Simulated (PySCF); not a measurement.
C4H16OSi3 (SMILES CC(C)O[SiH2]C([SiH3])[SiH3])

```xyz
24

C    -2.5056   -0.2431   -1.4077
C    -2.1991    0.1156    0.0427
C    -2.9323   -0.8053    1.0133
O    -0.8205   -0.0068    0.2786
Si    0.3416    1.1036    0.1180
C     1.9041    0.1442    0.5739
Si    2.0915   -1.4573   -0.4324
Si    3.4154    1.2797    0.4729
H    -2.1949   -1.2661   -1.6049
H    -3.5705   -0.1479   -1.6031
H    -1.9599    0.4195   -2.0743
H    -2.5030    1.1559    0.2270
H    -4.0064   -0.7335    0.8651
H    -2.6949   -0.5282    2.0372
H    -2.6151   -1.8323    0.8508
H     0.4048    1.6480   -1.2460
H     0.0810    2.2410    1.0140
H     1.8060   -0.1549    1.6210
H     0.9785   -2.3828   -0.2043
H     2.1714   -1.1477   -1.8639
H     3.3284   -2.1429   -0.0324
H     3.2192    2.4605    1.3189
H     3.6387    1.7291   -0.9017
H     4.6099    0.5713    0.9449
```

Geometry: GFN2-xTB.

Level of theory: PBE0/pcSseg-1, SCF density, gas phase, non-relativistic (PySCF).

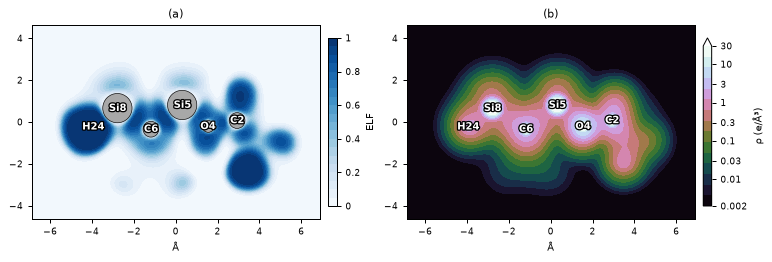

Figure 1. (a) electron localisation function; (b) electron density on the plane of atoms C2, O4 and Si5. Grey discs cover the atomic cores in the ELF map.

**What does the map show?**

- The plane passes through C, O, Si and H nuclei.
- C–O (1.40 Å): ρ is about 2 e/Å³ halfway, with its minimum of 1.7 e/Å³ about 0.5 Å from C; the ELF peaks at about 0.90 between the atoms, as expected for a polar covalent bond.
- Si–O (1.62 Å): the density is about 1.2 e/Å³ at the midpoint; the ELF peaks at about 0.85 between the atoms (a short, strongly polar bond).
- C–Si (1.89 Å): ρ at the midpoint is about 0.91 e/Å³; the ELF peaks at about 0.95 between the atoms (a covalent bond).
- Si–H (1.47 Å): ρ at the midpoint is about 0.8 e/Å³; the ELF climbs to about 1 towards the hydrogen, as it does in any bond to H.
- The ELF also peaks beside O4, away from the bonds: lone-pair regions.

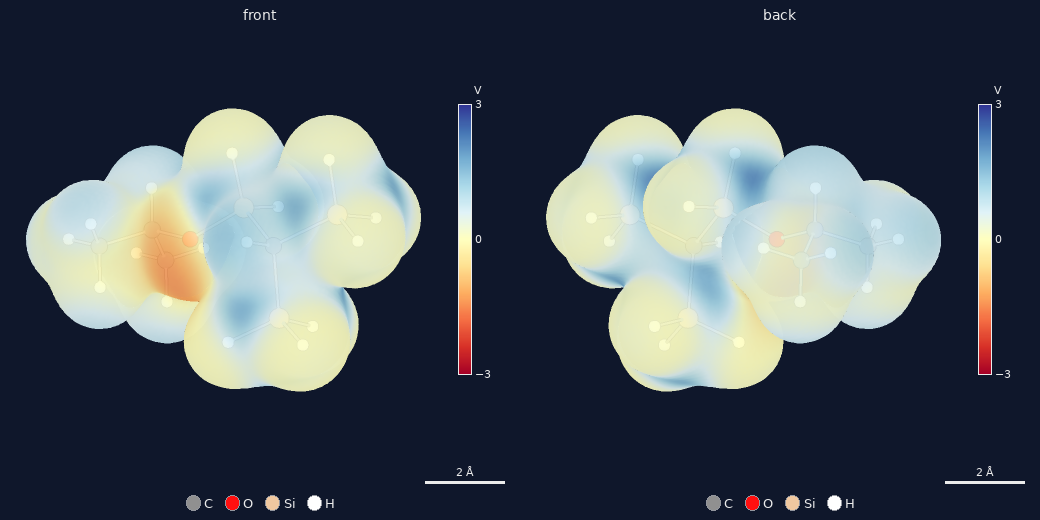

Figure 2. The molecular electrostatic potential painted on the density surface at 0.004 e/bohr³, seen from the front and from behind; the colour scale runs from red (negative) to blue (positive).

**Which sites attract a positive test charge, and which a negative one?**

A positive charge is drawn to the negative regions and a negative charge to the positive ones. The most negative region (about −1.3 V) lies over O4, the most positive (about +2.1 V) over Si5 and Si8. O4 is a likely acceptor of a hydrogen bond.

Time and hardware: the PBE0/pcSseg-1 NMR shielding run behind this (24 atoms in its input) took 47 s on one thread of Intel Xeon 6975P-C, with a peak memory of 1.1 GiB. The host was shared, so the time is rough.
